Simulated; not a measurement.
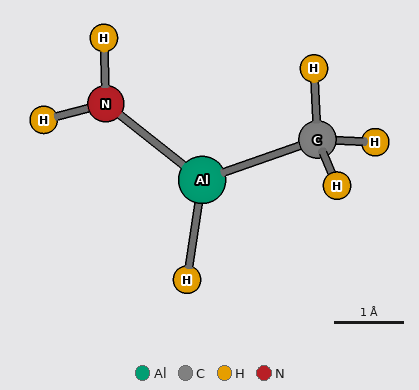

The structure as given in the input (ball-and-stick view, seen at a tilt). Sticks mark near contacts. Bond lengths as drawn: Al–C 1.96 Å, Al–H 1.60 Å, Al–N 1.79 Å, C–H 1.11 Å and H–N 1.02 Å.

Nudged elastic band of CH6AlN

- system: CH6AlN
- method: RKS PBE-D4/def2-SVP

It belongs to a series of runs on one base structure; here: band between the two ends.

## The program's output
```
Engine: dft, x86_64-unknown-linux-gnu
Functional definition: PBE
  parameter kappa = 0.804
  parameter beta = 0.06672455060314922
  exchange = pbe_x(kappa = kappa, mu = beta*pi^2/3)
  correlation = pbe_c(beta = beta)
871 factors; their error is unknown
mean field evaluation 1: about -9195.8594 eV, gradient 8.3e1 eV
mean field evaluation 2: about -9144.5459 eV, gradient 1.4e2 eV
mean field evaluation 4: about -9210.7701 eV, gradient 1.5e1 eV
mean field evaluation 8: about -9211.3709 eV, gradient 1.1e-1 eV
mean field evaluation 16: about -9211.3313 eV, gradient 6.0e-5 eV
mean field -9211.33130728 eV, -338.5101818781 hartree, gradient 6.0e-5 eV, S^2 0.000000; 0 other end points of the search recorded, 0 dependent functions left out
the calculation of the forces begins
reference -9211.33134549 eV, -338.5101832822 hartree; 16, 16 occupied and 60, 60 virtual orbitals, 871 factors
871 factors; their error is unknown
mean field evaluation 32: about -9210.5427 eV, gradient 1.1e-3 eV
mean field -9210.54265691 eV, -338.4811995115 hartree, gradient 2.5e-5 eV, S^2 0.000000; 0 other end points of the search recorded, 0 dependent functions left out
[... from here on the field's lines of each further geometry are left out, up to the last ...]
NEB iter   1: max|band force component| = 6.769e1 eV/Å  barrier→ = 16.1024 eV  barrier← = 15.3085 eV  Δτ_max = 0.2000 Å  (260 SCF iters)
NEB iter   2: max|band force component| = 1.346e1 eV/Å  barrier→ = 4.9081 eV  barrier← = 4.1142 eV  Δτ_max = 0.1958 Å  (219 SCF iters)
NEB iter   3: max|band force component| = 6.895e0 eV/Å  barrier→ = 3.7043 eV  barrier← = 2.9104 eV  Δτ_max = 0.1980 Å  (205 SCF iters)
NEB iter   4: max|band force component| = 2.613e0 eV/Å  barrier→ = 4.0781 eV  barrier← = 3.2842 eV  Δτ_max = 0.1965 Å  (206 SCF iters)
NEB iter   5: max|band force component| = 2.144e0 eV/Å  barrier→ = 3.4423 eV  barrier← = 2.6484 eV  Δτ_max = 0.1033 Å  (213 SCF iters)
NEB iter   6: max|band force component| = 1.222e0 eV/Å  barrier→ = 2.9777 eV  barrier← = 2.1838 eV  Δτ_max = 0.2000 Å  (194 SCF iters)
NEB iter   7: max|band force component| = 1.260e0 eV/Å  barrier→ = 2.5692 eV  barrier← = 1.7753 eV  Δτ_max = 0.1002 Å  (202 SCF iters)
NEB iter   8: max|band force component| = 1.389e0 eV/Å  barrier→ = 2.8359 eV  barrier← = 2.0419 eV  Δτ_max = 0.0507 Å  (191 SCF iters)
NEB iter   9: max|band force component| = 8.987e-1 eV/Å  barrier→ = 2.8957 eV  barrier← = 2.1018 eV  Δτ_max = 0.0508 Å  (190 SCF iters)
NEB iter  10: max|band force component| = 1.786e0 eV/Å  barrier→ = 2.8746 eV  barrier← = 2.0807 eV  CI = image 2  Δτ_max = 0.0504 Å  (192 SCF iters)
NEB iter  11: max|band force component| = 1.419e0 eV/Å  barrier→ = 2.9973 eV  barrier← = 2.2034 eV  CI = image 2  Δτ_max = 0.1008 Å  (189 SCF iters)
NEB iter  12: max|band force component| = 1.052e0 eV/Å  barrier→ = 3.0631 eV  barrier← = 2.2692 eV  CI = image 2  Δτ_max = 0.2000 Å  (192 SCF iters)
NEB iter  13: max|band force component| = 6.032e-1 eV/Å  barrier→ = 3.1021 eV  barrier← = 2.3082 eV  CI = image 2  Δτ_max = 0.2000 Å  (191 SCF iters)
NEB iter  14: max|band force component| = 4.639e-1 eV/Å  barrier→ = 3.0771 eV  barrier← = 2.2832 eV  CI = image 2  Δτ_max = 0.1990 Å  (191 SCF iters)
NEB iter  15: max|band force component| = 1.184e0 eV/Å  barrier→ = 3.0566 eV  barrier← = 2.2627 eV  CI = image 2  Δτ_max = 0.1022 Å  (193 SCF iters)
NEB iter  16: max|band force component| = 3.526e-1 eV/Å  barrier→ = 3.0469 eV  barrier← = 2.2529 eV  CI = image 2  Δτ_max = 0.1487 Å  (191 SCF iters)
NEB iter  17: max|band force component| = 1.635e-1 eV/Å  barrier→ = 3.0405 eV  barrier← = 2.2466 eV  CI = image 2  Δτ_max = 0.1960 Å  (189 SCF iters)
NEB iter  18: max|band force component| = 1.688e0 eV/Å  barrier→ = 3.0394 eV  barrier← = 2.2455 eV  CI = image 2  Δτ_max = 0.1002 Å  (198 SCF iters)
NEB iter  19: max|band force component| = 4.515e-1 eV/Å  barrier→ = 3.0383 eV  barrier← = 2.2444 eV  CI = image 2  Δτ_max = 0.2000 Å  (194 SCF iters)
NEB iter  20: max|band force component| = 6.063e-1 eV/Å  barrier→ = 3.0378 eV  barrier← = 2.2439 eV  CI = image 2  Δτ_max = 0.0986 Å  (196 SCF iters)
NEB iter  21: max|band force component| = 3.355e-1 eV/Å  barrier→ = 3.0376 eV  barrier← = 2.2437 eV  CI = image 2  Δτ_max = 0.1011 Å  (197 SCF iters)
NEB iter  22: max|band force component| = 4.015e-1 eV/Å  barrier→ = 3.0375 eV  barrier← = 2.2436 eV  CI = image 2  Δτ_max = 0.0500 Å  (198 SCF iters)
NEB iter  23: max|band force component| = 1.764e-1 eV/Å  barrier→ = 3.0375 eV  barrier← = 2.2436 eV  CI = image 2  Δτ_max = 0.0499 Å  (185 SCF iters)
NEB iter  24: max|band force component| = 5.129e-2 eV/Å  barrier→ = 3.0375 eV  barrier← = 2.2436 eV  CI = image 2  Δτ_max = 0.0499 Å  (182 SCF iters)
NEB iter  25: max|band force component| = 7.517e-2 eV/Å  barrier→ = 3.0375 eV  barrier← = 2.2436 eV  CI = image 2  Δτ_max = 0.0250 Å  (182 SCF iters)
NEB iter  26: max|band force component| = 9.984e-2 eV/Å  barrier→ = 3.0375 eV  barrier← = 2.2436 eV  CI = image 2  Δτ_max = 0.0125 Å  (171 SCF iters)
NEB iter  27: max|band force component| = 6.747e-2 eV/Å  barrier→ = 3.0375 eV  barrier← = 2.2436 eV  CI = image 2  Δτ_max = 0.0125 Å  (170 SCF iters)
NEB iter  28: max|band force component| = 1.310e-1 eV/Å  barrier→ = 3.0375 eV  barrier← = 2.2436 eV  CI = image 2  Δτ_max = 0.0063 Å  (167 SCF iters)
NEB iter  29: max|band force component| = 3.731e-2 eV/Å  barrier→ = 3.0375 eV  barrier← = 2.2436 eV  CI = image 2  Δτ_max = 0.0125 Å  (176 SCF iters)
the calculation of the forces begins
reference -9210.52270709 eV, -338.4804663690 hartree; 16, 16 occupied and 60, 60 virtual orbitals, 871 factors
871 factors; their error is unknown
mean field evaluation 1696: about -9208.2840 eV, gradient 1.4e-5 eV
mean field -9208.28402483 eV, -338.3981963134 hartree, gradient 1.4e-5 eV, S^2 0.000000; 1 other end points of the search recorded, 0 dependent functions left out
the calculation of the forces begins
reference -9208.28406084 eV, -338.3981976368 hartree; 16, 16 occupied and 60, 60 virtual orbitals, 871 factors
NEB iter  30: max|band force component| = 2.672e-2 eV/Å  barrier→ = 3.0375 eV  barrier← = 2.2436 eV  CI = image 2  Δτ_max = 0.0000 Å  (365 SCF iters)
```

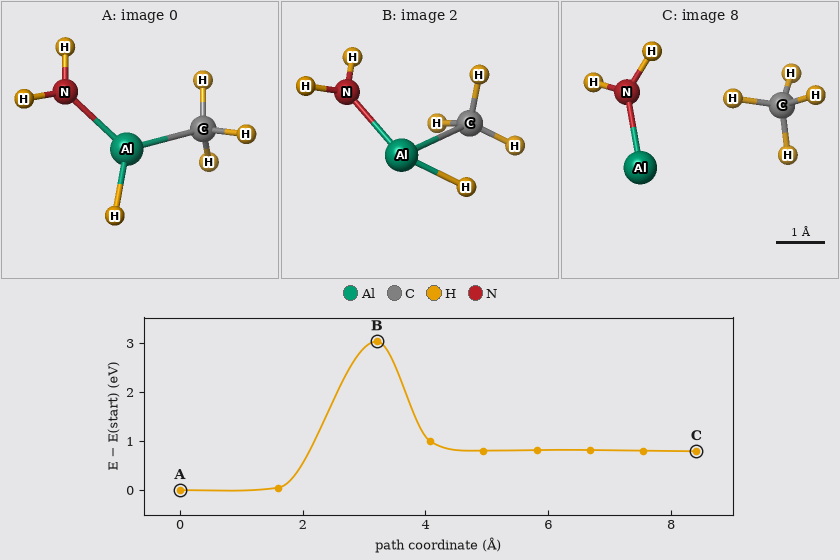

Images of the last band (counted from 0; ball-and-stick, seen at a tilt) above the energy along the path; the line is a cubic interpolation that uses the forces. The highest image is number 2, 3.037 eV above the start and 2.244 eV above the end (the climbing image); the end lies 0.794 eV above the start. The path is 8.41 Å long. The band converged in 30 iterations.

```
Total energy: -9208.41406510 eV, -338.4029752050 hartree
Atom 0 at     0.569983     0.071496    -0.756820 Å, force     0.000423    -0.000087    -0.000007 eV/Å
Atom 1 at     0.959343    -0.120982     1.456539 Å, force    -0.000035     0.000149     0.000045 eV/Å
Atom 2 at     0.347035    -1.025722     1.666403 Å, force    -0.000027    -0.000075     0.000004 eV/Å
Atom 3 at     1.933730    -0.218801     1.972616 Å, force     0.000091    -0.000046     0.000042 eV/Å
Atom 4 at     0.457134     0.808034     1.806185 Å, force     0.000010    -0.000034    -0.000011 eV/Å
Atom 5 at     1.966715    -0.069059    -0.016962 Å, force    -0.000248     0.000057    -0.000063 eV/Å
Atom 6 at    -1.204635     0.164671    -0.584061 Å, force    -0.000081     0.000021    -0.000073 eV/Å
Atom 7 at    -1.708902     0.126909     0.306951 Å, force    -0.000023    -0.000000     0.000063 eV/Å
Atom 8 at    -1.855701     0.263456    -1.364851 Å, force    -0.000109     0.000014    -0.000000 eV/Å
Dipole moment:    -0.351530     0.012567     0.112590 e Å
this run last wrote the band of iteration 30 to [file]
```

## The last band as extended XYZ (Å, eV, eV/Å)
```
9
Properties=species:S:1:pos:R:3:forces:R:3 image=0 energy=-9211.45152
Al    0.4894    0.1898   -0.1158    0.0008   0.0009  -0.0056
C     0.9458   -0.1105    1.7712   -0.0028   0.0004   0.0051
H     0.0765   -0.4251    2.3848   -0.0012   0.0003   0.0008
H     1.7297   -0.8913    1.8735    0.0010  -0.0037  -0.0040
H     1.3644    0.8110    2.2301   -0.0004   0.0034  -0.0003
H     1.5495    0.6293   -1.2332   -0.0013  -0.0009   0.0010
N    -1.1942   -0.0221   -0.6803    0.0031   0.0001   0.0007
H    -1.9901   -0.2972   -0.0997   -0.0003  -0.0016   0.0023
H    -1.5063    0.1161   -1.6446    0.0012   0.0011   0.0001
9
Properties=species:S:1:pos:R:3:forces:R:3 image=1 energy=-9211.40049
Al    0.5704    0.0226   -0.2004    0.0036  -0.0078   0.1146
C     0.9054   -0.1227    1.7213   -0.0137  -0.0028   0.0563
H     0.3900   -1.0172    2.1302    0.0050  -0.0006   0.0931
H     1.9801   -0.2009    1.9799    0.0056  -0.0007   0.0056
H     0.4913    0.7631    2.2473    0.0044  -0.0122   0.0923
H     1.7594    0.0239   -1.2564   -0.0410   0.0187  -0.2486
N    -1.1554    0.1509   -0.6512    0.0123   0.0004  -0.0168
H    -1.8729    0.1439    0.0800   -0.0327   0.0052  -0.0510
H    -1.6037    0.2365   -1.5648    0.0566  -0.0003  -0.0455
9
Properties=species:S:1:pos:R:3:forces:R:3 image=2 energy=-9208.41403
Al    0.5700    0.0715   -0.7568    0.0004  -0.0001   0.0000
C     0.9593   -0.1210    1.4565    0.0000   0.0001   0.0000
H     0.3470   -1.0257    1.6664    0.0000  -0.0001   0.0000
H     1.9337   -0.2188    1.9726    0.0001   0.0000   0.0000
H     0.4571    0.8080    1.8062    0.0000   0.0000   0.0000
H     1.9667   -0.0691   -0.0170   -0.0002   0.0001  -0.0001
N    -1.2046    0.1647   -0.5841   -0.0001   0.0000  -0.0001
H    -1.7089    0.1269    0.3070    0.0000   0.0000   0.0001
H    -1.8557    0.2635   -1.3649   -0.0001   0.0000   0.0000
9
Properties=species:S:1:pos:R:3:forces:R:3 image=3 energy=-9210.45128
Al    0.4949    0.2524   -1.2579   -0.0974   0.0898  -0.5934
C     1.1320   -0.1664    1.4794    0.2049  -0.0111   0.0260
H     0.4876   -1.0679    1.4878    0.1362   0.0374  -0.1239
H     1.9637   -0.2900    2.1916    0.0457  -0.0373   0.2470
H     0.5278    0.7217    1.7514    0.1337  -0.0037  -0.1293
H     1.6556   -0.0307    0.4784   -0.3683  -0.0727   0.5480
N    -1.2024    0.1938   -0.6096   -0.0037   0.0041  -0.0243
H    -1.6683    0.0707    0.2955    0.0474  -0.0020   0.0051
H    -1.9262    0.3164   -1.3306   -0.0985  -0.0046   0.0449
9
Properties=species:S:1:pos:R:3:forces:R:3 image=4 energy=-9210.64426
Al    0.2265    0.4296   -1.7656    0.0011   0.0008  -0.0137
C     1.2316   -0.1972    1.6111   -0.0005   0.0035   0.0110
H     0.5513   -1.0670    1.5493   -0.0006  -0.0036   0.0001
H     1.9919   -0.3746    2.3941   -0.0018  -0.0005   0.0062
H     0.6566    0.7163    1.8535    0.0006  -0.0023   0.0017
H     1.7438   -0.0619    0.6367    0.0060   0.0011  -0.0059
N    -1.3023    0.2259   -0.8020    0.0016   0.0028  -0.0076
H    -1.3867    0.1021    0.2140    0.0014  -0.0018   0.0006
H    -2.2480    0.2269   -1.2050   -0.0078   0.0000   0.0077
9
Properties=species:S:1:pos:R:3:forces:R:3 image=5 energy=-9210.63283
Al   -0.0665    1.1229   -1.5334   -0.0022  -0.0063   0.0046
C     1.3723   -0.2237    1.6086    0.0017   0.0017  -0.0001
H     0.5312   -0.9257    1.4555    0.0048  -0.0089  -0.0018
H     2.0628   -0.6407    2.3654    0.0020   0.0035  -0.0006
H     0.9871    0.7521    1.9589   -0.0106  -0.0019   0.0000
H     1.9181   -0.0846    0.6551   -0.0026  -0.0018  -0.0028
N    -1.4656    0.2005   -0.8268   -0.0078   0.0028  -0.0075
H    -1.4694   -0.3460    0.0433    0.0035   0.0136   0.0055
H    -2.4054    0.1451   -1.2406    0.0113  -0.0027   0.0028
9
Properties=species:S:1:pos:R:3:forces:R:3 image=6 energy=-9210.63190
Al   -0.2769    1.4308   -1.2662   -0.0081   0.0013   0.0039
C     1.4195   -0.2190    1.5963    0.0000   0.0034  -0.0006
H     0.4174   -0.6693    1.4695   -0.0042   0.0040   0.0025
H     2.0309   -0.8531    2.2654   -0.0035  -0.0023   0.0003
H     1.3099    0.7894    2.0368    0.0068   0.0031   0.0009
H     1.9215   -0.1352    0.6130   -0.0021  -0.0050  -0.0010
N    -1.5117    0.1682   -0.8281    0.0127  -0.0073  -0.0045
H    -1.3242   -0.7430   -0.3914    0.0023   0.0000  -0.0071
H    -2.5216    0.2312   -1.0093   -0.0039   0.0030   0.0056
9
Properties=species:S:1:pos:R:3:forces:R:3 image=7 energy=-9210.64601
Al   -0.5609    1.5859   -1.2594   -0.0020   0.0091  -0.0068
C     1.4432   -0.1878    1.5691    0.0014   0.0017  -0.0012
H     0.3858   -0.3374    1.2810   -0.0021   0.0056  -0.0027
H     1.7548   -0.9684    2.2883   -0.0066  -0.0028   0.0005
H     1.5539    0.8095    2.0346    0.0030   0.0002   0.0011
H     2.0843   -0.2419    0.6685    0.0026  -0.0011   0.0017
N    -1.5232    0.1107   -0.7973    0.0149  -0.0276   0.0198
H    -1.1437   -0.8408   -0.7071   -0.0040   0.0094  -0.0131
H    -2.5294    0.0703   -0.5918   -0.0071   0.0054   0.0008
9
Properties=species:S:1:pos:R:3:forces:R:3 image=8 energy=-9210.65761
Al   -0.9566    1.7585   -1.3506   -0.0072   0.0044  -0.0041
C     1.4544   -0.2007    1.5717   -0.0001   0.0045  -0.0066
H     0.4789   -0.1893    1.0486    0.0050  -0.0029   0.0010
H     1.4633   -0.9933    2.3435   -0.0078  -0.0005  -0.0020
H     1.6229    0.7815    2.0526    0.0004  -0.0034   0.0005
H     2.2637   -0.3917    0.8413   -0.0011   0.0002   0.0063
N    -1.5019    0.1122   -0.7913    0.0050  -0.0114  -0.0008
H    -1.0321   -0.7756   -1.0124   -0.0095   0.0078   0.0031
H    -2.3278   -0.1017   -0.2174    0.0153   0.0013   0.0026
```

The run was set up as follows.

## The input
```yaml
crystal:
  periodic: [false, false, false]
  atoms:
    - { symbol: Al, position_ang: [0.489403, 0.189807, -0.1158] }
    - { symbol: C, position_ang: [0.94577, -0.110462, 1.771208] }
    - { symbol: H, position_ang: [0.076519, -0.425146, 2.384753] }
    - { symbol: H, position_ang: [1.729668, -0.891279, 1.873471] }
    - { symbol: H, position_ang: [1.364406, 0.810999, 2.230097] }
    - { symbol: H, position_ang: [1.549546, 0.629338, -1.233168] }
    - { symbol: "N", position_ang: [-1.194169, -0.022118, -0.680305] }
    - { symbol: H, position_ang: [-1.990113, -0.29724, -0.099654] }
    - { symbol: H, position_ang: [-1.506328, 0.116102, -1.644601] }
basis:
  gaussian: { orbitals: def2-SVP }
hamiltonian:
  xc: pbe
  dispersion: d4
neb:
  order_check: false
  images: 7
  f_tol: 0.03
  max_iterations: 60
  final_atoms:
    - { symbol: Al, position_ang: [-0.95655042, 1.7585445, -1.3506228] }
    - { symbol: C, position_ang: [1.45437107, -0.2006902, 1.57174523] }
    - { symbol: H, position_ang: [0.47886603, -0.18927359, 1.04857086] }
    - { symbol: H, position_ang: [1.46330443, -0.99328003, 2.34354602] }
    - { symbol: H, position_ang: [1.62288238, 0.78153853, 2.05258297] }
    - { symbol: H, position_ang: [2.26368634, -0.39169772, 0.84133714] }
    - { symbol: "N", position_ang: [-1.50192223, 0.11219715, -0.79134508] }
    - { symbol: H, position_ang: [-1.03211157, -0.77564487, -1.01240517] }
    - { symbol: H, position_ang: [-2.32782403, -0.10169278, -0.21740816] }
  initial_path:
    images:
      - { positions_ang: [[0.489403, 0.189807, -0.1158], [0.94577, -0.110462, 1.771208], [0.076519, -0.425146, 2.384753], [1.729668, -0.891279, 1.873471], [1.364406, 0.810999, 2.230097], [1.549546, 0.629338, -1.233168], [-1.194169, -0.022118, -0.680305], [-1.990113, -0.29724, -0.099654], [-1.506328, 0.116102, -1.644601]] }
      - { positions_ang: [[0.36715617, 0.1424079, -0.08688383], [1.06025369, -0.08110833, 1.74216805], [0.15901409, -0.39686786, 2.29448983], [1.8415242, -0.84313659, 1.91107944], [1.42998179, 0.8652516, 2.17983111], [1.60018745, 0.47568886, -0.88241318], [-1.31098518, -0.01933714, -0.75061418], [-2.07342531, -0.43128869, -0.29127623], [-1.6090049, 0.28839124, -1.63038001]] }
      - { positions_ang: [[0.24490934, 0.0950088, -0.05796765], [1.17473737, -0.05175466, 1.7131281], [0.24150919, -0.36858971, 2.20422666], [1.95338041, -0.79499418, 1.94868789], [1.49555758, 0.9195042, 2.12956521], [1.6508289, 0.32203972, -0.53165837], [-1.42780136, -0.01655629, -0.82092336], [-2.15673761, -0.56533738, -0.48289845], [-1.71168181, 0.46068049, -1.61615903]] }
      - { positions_ang: [[0.12266251, 0.0476097, -0.02905148], [1.28922106, -0.02240099, 1.68408815], [0.32400428, -0.34031157, 2.11396349], [2.06523661, -0.74685178, 1.98629633], [1.56113337, 0.97375681, 2.07929932], [1.70147034, 0.16839058, -0.18090355], [-1.54461754, -0.01377543, -0.89123254], [-2.24004992, -0.69938607, -0.67452068], [-1.81435871, 0.63296973, -1.60193804]] }
      - { positions_ang: [[0.00041568, 0.0002106, -0.0001353], [1.40370474, 0.00695268, 1.6550482], [0.40649938, -0.31203342, 2.02370031], [2.17709282, -0.69870937, 2.02390478], [1.62670916, 1.02800941, 2.02903342], [1.75211179, 0.01474144, 0.16985126], [-1.66143372, -0.01099457, -0.96154172], [-2.32336222, -0.83343476, -0.8661429], [-1.91703562, 0.80525898, -1.58771705]] }
      - { positions_ang: [[-0.23882585, 0.43979408, -0.33775717], [1.41637132, -0.04495804, 1.63422246], [0.42459104, -0.28134346, 1.77991795], [1.99864572, -0.77235203, 2.10381509], [1.62575246, 0.96639169, 2.03492081], [1.88000543, -0.08686835, 0.33772273], [-1.62155585, 0.01980336, -0.91899256], [-2.00054956, -0.81898728, -0.90270847], [-2.01973272, 0.57852104, -1.24513983]] }
      - { positions_ang: [[-0.47806737, 0.87937755, -0.67537905], [1.42903791, -0.09686876, 1.61339671], [0.4426827, -0.2506535, 1.53613559], [1.82019862, -0.8459947, 2.1837254], [1.62479577, 0.90477397, 2.0408082], [2.00789907, -0.18847814, 0.5055942], [-1.58167797, 0.05060129, -0.8764434], [-1.6777369, -0.80453981, -0.93927404], [-2.12242983, 0.3517831, -0.90256261]] }
      - { positions_ang: [[-0.71730889, 1.31896103, -1.01300092], [1.44170449, -0.14877948, 1.59257097], [0.46077436, -0.21996355, 1.29235322], [1.64175152, -0.91963736, 2.26363571], [1.62383908, 0.84315625, 2.04669558], [2.13579271, -0.29008793, 0.67346567], [-1.5418001, 0.08139922, -0.83389424], [-1.35492423, -0.79009234, -0.9758396], [-2.22512693, 0.12504516, -0.55998539]] }
      - { positions_ang: [[-0.95655042, 1.7585445, -1.3506228], [1.45437107, -0.2006902, 1.57174523], [0.47886603, -0.18927359, 1.04857086], [1.46330443, -0.99328003, 2.34354602], [1.62288238, 0.78153853, 2.05258297], [2.26368634, -0.39169772, 0.84133714], [-1.50192223, 0.11219715, -0.79134508], [-1.03211157, -0.77564487, -1.01240517], [-2.32782403, -0.10169278, -0.21740816]] }
```

Run as:
```bash
dft run input.yaml --threads 1 --pin off --max-ram 2048MiB --backend cpu --events-out ev --progress --plain --runs-dir out
```

## Results in brief

| quantity | value |
| --- | --- |
| outcome | converged |
| highest image above the start | 3.038 eV |
| highest image above the end | 2.244 eV |
| hardware | 1 thread of Intel Xeon (Sapphire Rapids), 32 GiB of memory available, shared host |
| wall time | 4.3 min |
| peak memory | 0.17 GiB |

## Remarks

Whether the highest image is a saddle point, and of what order, was not checked.
